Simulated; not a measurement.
## C₇NO₁₆ (charge +1): field-gradient calculation (part 1 of 2)

System: C₇NO₁₆ (defect cell, 24 atoms in the cell, total charge +1).
Method: DFT, PBE, plane waves, PAW, no spin polarisation.

The structure derives from a Materials Project entry. Figures and captions count atoms from 1; the log counts them from 0 in places.

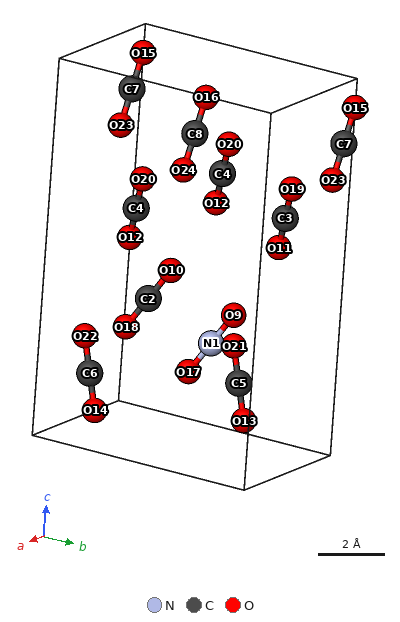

Figure 1. The input geometry (ball-and-stick view of the reduced cell, seen slightly off an axis; atoms are numbered from 1 in the order of the input).

The input
```yaml
crystal:
  lattice:
    - [0.0, 3.766817, 5.583264]
    - [10.994667, 0.0, 5.583264]
    - [10.994667, 3.766817, 0.0]
  atoms:
    - { symbol: "N", position: [0.8378995, 0.2643775, 0.3993825] }
    - { symbol: C, position: [0.3378995, 0.7643775, 0.8993825] }
    - { symbol: C, position: [0.5143775, 0.0878995, 0.2483405] }
    - { symbol: C, position: [0.0143775, 0.5878995, 0.7483405] }
    - { symbol: C, position: [0.2516595, 0.3506175, 0.4856225] }
    - { symbol: C, position: [0.7516595, 0.8506175, 0.9856225] }
    - { symbol: C, position: [0.1006175, 0.0016595, 0.1621005] }
    - { symbol: C, position: [0.6006175, 0.5016595, 0.6621005] }
    - { symbol: O, position: [0.905456, 0.143166, 0.422255] }
    - { symbol: O, position: [0.405456, 0.643166, 0.922255] }
    - { symbol: O, position: [0.393166, 0.155456, 0.279123] }
    - { symbol: O, position: [0.893166, 0.655456, 0.779123] }
    - { symbol: O, position: [0.220877, 0.327745, 0.606834] }
    - { symbol: O, position: [0.720877, 0.827745, 0.106834] }
    - { symbol: O, position: [0.077745, 0.970877, 0.094544] }
    - { symbol: O, position: [0.577745, 0.470877, 0.594544] }
    - { symbol: O, position: [0.770646, 0.386454, 0.376096] }
    - { symbol: O, position: [0.270646, 0.886454, 0.876096] }
    - { symbol: O, position: [0.636454, 0.020646, 0.216804] }
    - { symbol: O, position: [0.136454, 0.520646, 0.716804] }
    - { symbol: O, position: [0.283196, 0.373904, 0.363546] }
    - { symbol: O, position: [0.783196, 0.873904, 0.863546] }
    - { symbol: O, position: [0.123904, 0.033196, 0.229354] }
    - { symbol: O, position: [0.623904, 0.533196, 0.729354] }
total_charge: 1
kpoints:
  mp_grid: { grid: [3, 3, 3] }
scf:
  occupations: { method: fermi_dirac, width: 0.01 }
  initial_density: { chi_scale: 0.0 }
hamiltonian:
  xc: pbe
  pseudopotentials: { kind: paw }
output:
  forces: true
  stress: true
  populations: true
  efg:
    quadrupole_moments_barn: { "N": 0.02044, O: -0.02558 }
    contact_densities: true
basis:
  ecutwfc: "22.0 Ry"
```

Run as:
```bash
dft run input.yaml --threads 1 --pin off --max-ram 3072MiB --backend cpu --events-out ev --progress --plain --runs-dir out
```

What the program printed
```
Warning: basis.ecutwfc = 299.325248705868 eV is below the records' recommended 420 eV, and the density's cutoff is lower with it unless basis.ecutrho_ratio is high enough to keep the records' density cutoff: compare with a run at a higher cutoff
Engine: dft, aarch64-unknown-linux-gnu
Pseudopotentials: kind: paw
Pseudopotential: N, paw, valence charge 5, recommended cutoff 420 eV (normal), N.paw
Pseudopotential: C, paw, valence charge 4, recommended cutoff 420 eV (normal), C.paw
Pseudopotential: O, paw, valence charge 6, recommended cutoff 420 eV (normal), O.paw
Functional definition: PBE
  parameter kappa = 0.804
  parameter beta = 0.06672455060314922
  exchange = pbe_x(kappa = kappa, mu = beta*pi^2/3)
  correlation = pbe_c(beta = beta)
Crystal: 24 atoms, lattice volume = 462.461 Å³
Basis set: ecut = 299.325248705868 eV, 5519 PW (Γ), exchange–correlation on 80×144×144 points (8 copies of the dense FFT grid, shifted against one another)
Bands: 88, of which v1, the nominal top of the filled ones, is band 64 counted from 1 (63 counted from 0)
Symmetry: 1 space group operations
Space group: P1 (ITA 1), of the structure as read, at distance tolerance 7.7e-5 Å
k-points: 14 of 27 (time reversal used)
Non-local potential: N, projectors of the file, l = 0: 2, l = 1: 2, l = 2: 1
Non-local potential: C, projectors of the file, l = 0: 2, l = 1: 2, l = 2: 1
Non-local potential: O, projectors of the file, l = 0: 2, l = 1: 2, l = 2: 1
PAW form: soft (Blöchl's): semilocal exchange-correlation on the pseudo side does not see the compensation charge
PAW one-centre angular grid: N, 110 points (default); XC on 64 Gauss nodes
PAW one-centre angular grid: C, 110 points (default); XC on 64 Gauss nodes
PAW one-centre angular grid: O, 110 points (default); XC on 64 Gauss nodes
Initial density: superposition of atomic densities (chi_scale 0, normalization cell), built separately for each of the 8 bonded fragments (scf.initial_density.interfragment_charge_transfer: auto; true builds it for the cell as a whole; a typed value also counts as a typed key of the start: scf.initial_density.chi_scale says what that changes, if anything)
Initial wavefunctions: pseudopotential atomic-orbital guess
Functional: x = pbe(κ = 0.804, μ = 0.2195149727645171), c = pbe(β = 0.06672455060314922)
SCF iter   1: F=—  HF=-11212.093308 eV  |F-HF|=—  |Δ(HF+E_count)|=         —  Δρ=1.08e-1  dr2=4.86e1  ethr=3.10e-3  ⟨swp⟩=6.4  Hψ=5073  notcnv=0  defer=87
preconditioner: auto → Resta (q_TF=auto, 2.202 Å⁻¹)  ε∞=2.4  [insulator: Δε(μ)=7.147 eV  Ē_g=16.564 eV  σ=0.010 eV  W_gap=1.00  n_scr=82 (ndim 8)  ℏωp=19.5 eV  f_vac=0.238  D(μ)=0.00/eV (n_scr^D=0)  ε∞_Penn≈2.4]
SCF iter   2: F=—  HF=-11199.417279 eV  |F-HF|=—  |Δ(HF+E_count)|=    1.27e1  Δρ=5.01e-2  dr2=7.19e0  ethr=3.10e-3  ⟨swp⟩=3.0  Hψ=2979  notcnv=0  defer=274
SCF iter   3: F=—  HF=-11197.644113 eV  |F-HF|=—  |Δ(HF+E_count)|=    1.77e0  Δρ=2.08e-2  dr2=1.83e0  ethr=3.10e-3  ⟨swp⟩=2.4  Hψ=2383  notcnv=0  defer=273
SCF iter   4: F=—  HF=-11197.225232 eV  |F-HF|=—  |Δ(HF+E_count)|=   4.19e-1  Δρ=1.33e-2  dr2=8.21e-1  ethr=1.43e-3  ⟨swp⟩=3.3  Hψ=2391  notcnv=0  defer=277
SCF iter   5: F=—  HF=-11196.994888 eV  |F-HF|=—  |Δ(HF+E_count)|=   2.30e-1  Δρ=3.42e-3  dr2=8.89e-2  ethr=6.41e-4  ⟨swp⟩=3.3  Hψ=1963  notcnv=0  defer=278
SCF iter   6: F=—  HF=-11196.984897 eV  |F-HF|=—  |Δ(HF+E_count)|=   9.99e-3  Δρ=4.10e-3  dr2=9.04e-2  ethr=6.94e-5  ⟨swp⟩=3.2  Hψ=2405  notcnv=0  defer=280
SCF iter   7: F=—  HF=-11196.971478 eV  |F-HF|=—  |Δ(HF+E_count)|=   1.34e-2  Δρ=8.62e-4  dr2=3.05e-3  ethr=6.94e-5  ⟨swp⟩=3.0  Hψ=1729  notcnv=0  defer=280
SCF iter   8: F=—  HF=-11196.971739 eV  |F-HF|=—  |Δ(HF+E_count)|=   2.61e-4  Δρ=6.42e-4  dr2=1.94e-3  ethr=2.38e-6  ⟨swp⟩=3.0  Hψ=1918  notcnv=0  defer=280
SCF iter   9: F=—  HF=-11196.971447 eV  |F-HF|=—  |Δ(HF+E_count)|=   2.92e-4  Δρ=1.01e-4  dr2=5.75e-5  ethr=1.52e-6  ⟨swp⟩=2.0  Hψ=1638  notcnv=0  defer=280
SCF iter  10: F=—  HF=-11196.971728 eV  |F-HF|=—  |Δ(HF+E_count)|=   2.82e-4  Δρ=5.11e-5  dr2=9.97e-6  ethr=4.49e-8  ⟨swp⟩=2.0  Hψ=1786  notcnv=0  defer=280
SCF iter  11: F=—  HF=-11196.971735 eV  |F-HF|=—  |Δ(HF+E_count)|=   6.33e-6  Δρ=4.38e-5  dr2=8.00e-6  ethr=7.79e-9  ⟨swp⟩=2.0  Hψ=1780  notcnv=0  defer=280
SCF iter  12: F=—  HF=-11196.971733 eV  |F-HF|=—  |Δ(HF+E_count)|=   1.47e-6  Δρ=1.67e-5  dr2=1.22e-6  ethr=6.25e-9  ⟨swp⟩=2.0  Hψ=1820  notcnv=0  defer=280
SCF iter  13: F=—  HF=-11196.971733 eV  |F-HF|=—  |Δ(HF+E_count)|=   1.03e-7  Δρ=5.40e-6  dr2=1.32e-7  ethr=9.56e-10  ⟨swp⟩=2.0  Hψ=1740  notcnv=0  defer=280
SCF iter  14: F=-11196.971733 eV  HF=-11196.971733 eV  |F-HF|=2.16e-9  |Δ(HF+E_count)|=   1.19e-8  Δρ=1.30e-6  dr2=9.16e-9  ethr=7.81e-11  ⟨swp⟩=15.1  Hψ=7357  notcnv=0
SCF 1 converged in 14 iterations: F = -11196.971733 eV  dr2 = 9.16e-9
  greatest PAW one-centre occupation: 0.900 electrons in one spin orbital (limit 2), on the O atom at site 8 (counted from 0), in its partial waves of l = 0
```

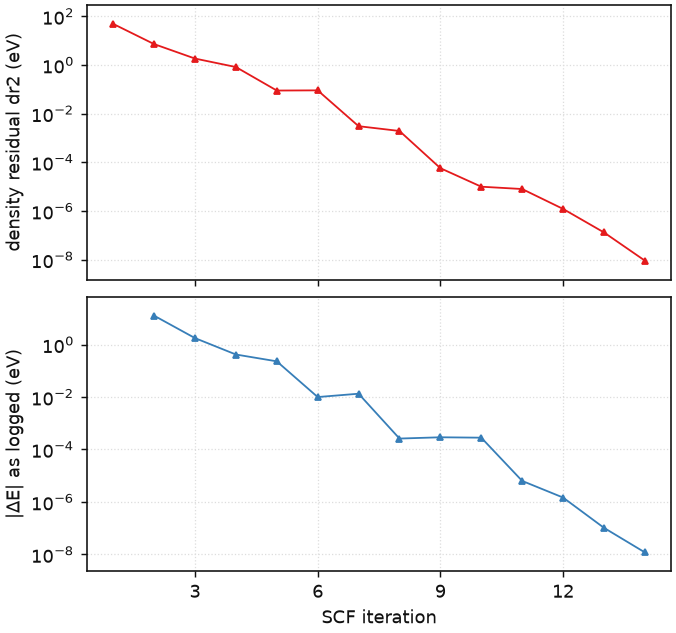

Figure 2. Convergence of the self-consistent field: density residual dr2 and size of the energy change against the SCF iteration. The residual falls almost steadily, with no more than small rises.

```
SCF converged after 14 iterations
Free energy (F): -11196.971733 eV
Harris-Foulkes:  -11196.971733 eV  (|F-HF|=2.16e-9)
Internal energy: -11196.971733 eV  (E = F + TS)
E sigma→0 (E₀):  -11196.971733 eV
Fermi energy:    -2.792066 eV
--- Per-component energies (eV) ---
  E_band       = -1442.176355
  E_kinetic    = 3548.329606
  E_local      = -11214.393212  (includes V_loc(G=0)·N_el)
  E_nonlocal   = 957.373580
  E_hartree    = 3920.131879
  E_xc         = -1547.236383
  E_vxc        = -1956.969366  (∫ρ·V_xc dr)
  E_paw        = -3330.924897  (= ΣΔE_a)
  E_vpaw       = -616.928811  (= ΣTr[D̂ρ^β])
  E_aug_tail   = 0.148228  (compensation charges beyond the density's cutoff)
  E_ewald      = -3530.400534
  E_smearing   = -0.000000  (= −TS)
  E_closure    = -0.000000  (closes the sum)
  E_deformation_potential = 5.515349  (in the stress; not in F)
  Σ components = -11196.971733   (vs F -11196.971733, Δ=0.00e0)
--- Forces (eV/Å), atoms counted from 1 ---
  atom   1  N     -0.13189643     0.05132841    -0.08115080
  atom   2  C     -0.16874093     0.01687046    -0.00235777
  atom   3  C     -0.72446414     0.16759622     0.12496548
  atom   4  C     -0.80782373     0.24966295     0.18975090
  atom   5  C      1.10744707     0.29568072    -0.19515120
  atom   6  C      0.95925103     0.07658389     0.05651835
  atom   7  C     -0.16800239    -0.04480832    -0.02717060
  atom   8  C      0.21147627     0.11383061     0.10464186
  atom   9  O      3.77202758    -1.21582402     1.10343211
  atom  10  O      0.31560956    -0.02366673     0.09732272
  atom  11  O      0.08152354     0.01054892     0.01386954
  atom  12  O      0.13862352    -0.01247756     0.07180407
  atom  13  O     -0.70663494    -0.20969597     0.18949305
  atom  14  O     -0.72626646    -0.10474025     0.05358420
  atom  15  O      0.39098329     0.14586956     0.15440883
  atom  16  O      0.14804324     0.07286819     0.10085783
  atom  17  O     -3.84202568     1.23707749    -1.15376017
  atom  18  O     -0.28835459    -0.00330335    -0.09142556
  atom  19  O      0.75883017    -0.20155914    -0.21144877
  atom  20  O      0.77172823    -0.22344275    -0.24239216
  atom  21  O     -0.16742995    -0.04200243     0.01074433
  atom  22  O     -0.09017117    -0.08361200     0.07635145
  atom  23  O     -0.29102027    -0.10321059    -0.14666687
  atom  24  O     -0.54274720    -0.16956527    -0.19622291
  max |Σ_I F_I| component: 3.44e-5 eV/Å
--- Stress (GPa, compression-positive) ---
       -4.765030       0.827023      -0.677743
        0.827023      -0.109301       0.197955
       -0.677745       0.197955      -0.399944
  P = ⅓ Tr σ = -1.7581 GPa (-17.581 kbar)
```

The run behind this (24 atoms in its input) took 92 s (wall time) on one thread of Arm Neoverse V1. The host was shared, and the program was a development build.
